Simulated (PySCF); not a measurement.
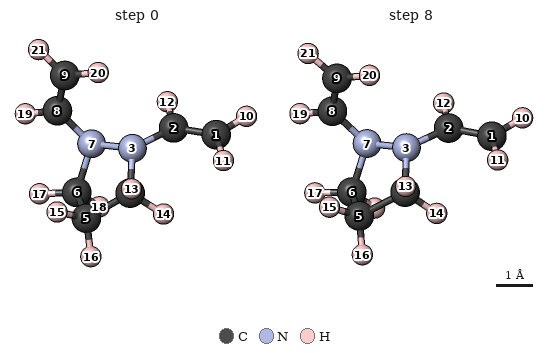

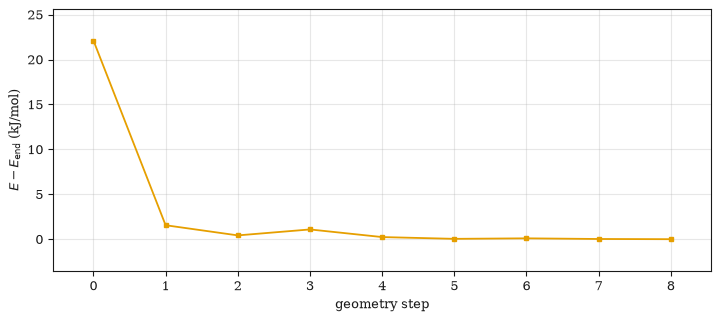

First and last geometry of a relaxation of C7H12N2, with the history of the run. The picture is a ball-and-stick view, seen face on.

The start comes from GFN2-xTB. Its atoms were then displaced at random by about 0.01 Å.

Theory: PySCF 2.14.0, density-fitted response routines, PBE0-D3(BJ)/def2-SVP geometry optimisation, gas phase. 

### What do the curves and the structures tell?

It converged. After 8 geometry steps the energy has fallen by 22.1 kJ/mol. The largest move after the best rigid fit is that of an H atom, 0.20 Å. By element the largest moves are H 0.20 Å, C 0.12 Å, N 0.06 Å. Some distances before and after: C–H 1.049 → 1.090 Å, N–N 1.436 → 1.400 Å, C–C 1.310 → 1.343 Å, C–H 1.134 → 1.106 Å. Bond angles that change, for instance: H–C–H 103.7° → 107.7°, C–C–H 122.7° → 119.5°, N–C–C 107.0° → 103.9°.

```csv
step,"E − E(0), kJ/mol"
0,0.00
1,-20.56
2,-21.69
3,-21.03
4,-21.88
5,-22.08
6,-22.02
7,-22.09
8,-22.11
```

Cost: the PBE0-D3(BJ)/def2-SVP geometry optimisation behind this (21 atoms in its input) took 1.8 min of wall time on one thread of Intel Xeon 6975P-C, with a peak memory of 0.76 GiB. The host was shared with other jobs, which can slow a run.
